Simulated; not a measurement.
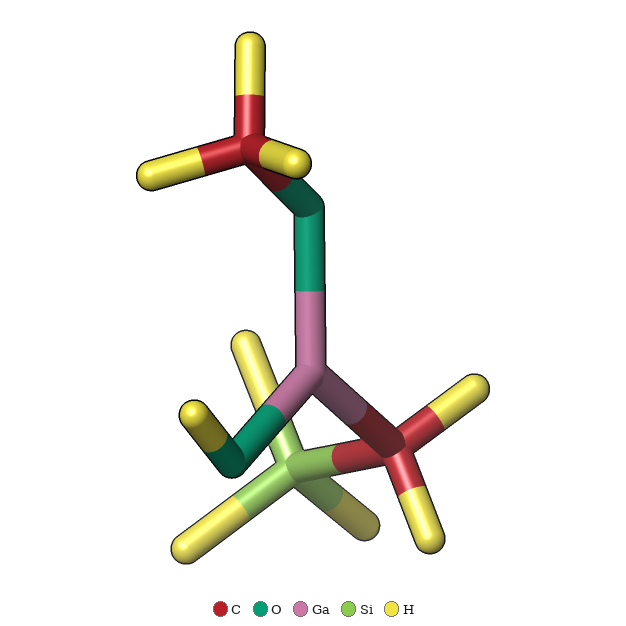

The structure as it stands in the input.

Input file:

```yaml
crystal:
  periodic: [false, false, false]
  atoms:
    - {symbol: C, position_ang: [0.383704, -2.863774, 0.057295]}
    - {symbol: O, position_ang: [0.521122, -1.556390, 0.545288]}
    - {symbol: Ga, position_ang: [0.406103, -0.104715, -0.489711]}
    - {symbol: O, position_ang: [0.098596, -0.364168, -2.231224]}
    - {symbol: C, position_ang: [0.596357, 1.670549, 0.268118]}
    - {symbol: Si, position_ang: [-1.010964, 2.423775, 0.856682]}
    - {symbol: H, position_ang: [-0.539801, -3.007843, -0.520538]}
    - {symbol: H, position_ang: [1.228781, -3.161953, -0.577567]}
    - {symbol: H, position_ang: [0.348829, -3.554035, 0.905527]}
    - {symbol: H, position_ang: [0.028017, -1.285897, -2.487521]}
    - {symbol: H, position_ang: [1.039537, 2.317323, -0.493982]}
    - {symbol: H, position_ang: [1.290370, 1.601583, 1.110249]}
    - {symbol: H, position_ang: [-1.968225, 2.543278, -0.275599]}
    - {symbol: H, position_ang: [-1.630344, 1.563845, 1.900595]}
    - {symbol: H, position_ang: [-0.792054, 3.778411, 1.432398]}
basis:
  gaussian: {orbitals: def2-SVP}
hamiltonian: {xc: {name: PBE}}
md: {timestep: 2 fs, n_steps: 30, ensemble: nvt_nose_hoover, temperature: 1500, initial_velocities: maxwell_boltzmann, seed: 445}
```

It was started with:

```sh
dft run in.yaml --threads 2 --pin off --events-out ev --progress --plain --max-ram 22528MiB --backend cpu
```

Result (its end):

```
mean field -66536.68969414 eV, -2445.1782460714 hartree, gradient 9.3e-6 eV, S^2 0.000000; 1 other end points of the search recorded, 0 dependent functions left out
the calculation of the forces begins
reference -66536.68974044 eV, -2445.1782477732 hartree; 41, 41 occupied and 110, 110 virtual orbitals, 1675 factors
md step    30: t =    60.00 fs  T =   862.4 K  F+E_penalty+E_count = -66536.68969414 eV  E_kin = 1.449210 eV  conserved = -66535.47834951 eV  (32 SCF iters)
Total energy: -66536.68974044 eV, -2445.1782477732 hartree
Atom 0 at     0.435114    -2.894650    -0.019067 Å, force    -0.223769    -2.407204    -2.532979 eV/Å
Atom 1 at     0.428310    -1.628500     0.508738 Å, force     0.188960     0.180090     0.581800 eV/Å
Atom 2 at     0.367035    -0.087670    -0.461431 Å, force    -0.635141    -3.288665    -0.675120 eV/Å
Atom 3 at     0.312319    -0.433882    -2.245957 Å, force     0.370163    -1.441479    -0.207902 eV/Å
Atom 4 at     0.493962     1.631883     0.122432 Å, force     1.350358     1.851200    -1.655303 eV/Å
Atom 5 at    -0.986703     2.515097     0.935001 Å, force     0.067259    -1.939841     0.862577 eV/Å
Atom 6 at    -0.541012    -3.133610    -0.684079 Å, force     1.363365     0.314802     1.206195 eV/Å
Atom 7 at     1.316700    -3.098870    -0.880022 Å, force    -1.464532     0.319239     2.020892 eV/Å
Atom 8 at     0.476060    -3.776996     0.782125 Å, force     0.159354     1.672146    -1.171334 eV/Å
Atom 9 at     0.477913    -1.417083    -2.429753 Å, force    -0.344959     1.575112     0.322325 eV/Å
Atom 10 at     0.964873     1.821505    -0.978546 Å, force    -1.437929     1.062357     1.777682 eV/Å
Atom 11 at     1.455736     1.614599     0.647511 Å, force     0.176710     0.296133     0.910731 eV/Å
Atom 12 at    -2.271481     1.819551     0.604967 Å, force    -0.072939     0.040197    -0.457271 eV/Å
Atom 13 at    -1.065433     2.413790     2.458445 Å, force     0.558951    -0.296604    -0.274896 eV/Å
Atom 14 at    -1.093479     3.908073     0.794478 Å, force    -0.055852     2.062518    -0.707397 eV/Å
Dipole moment:     0.191710     0.070160    -0.061341 e Å
```

The run converged.

The run behind this (15 atoms in its input) took 91 s of wall time on 2 threads of AMD EPYC 7R13. The host was shared with other jobs. The program was a development build.
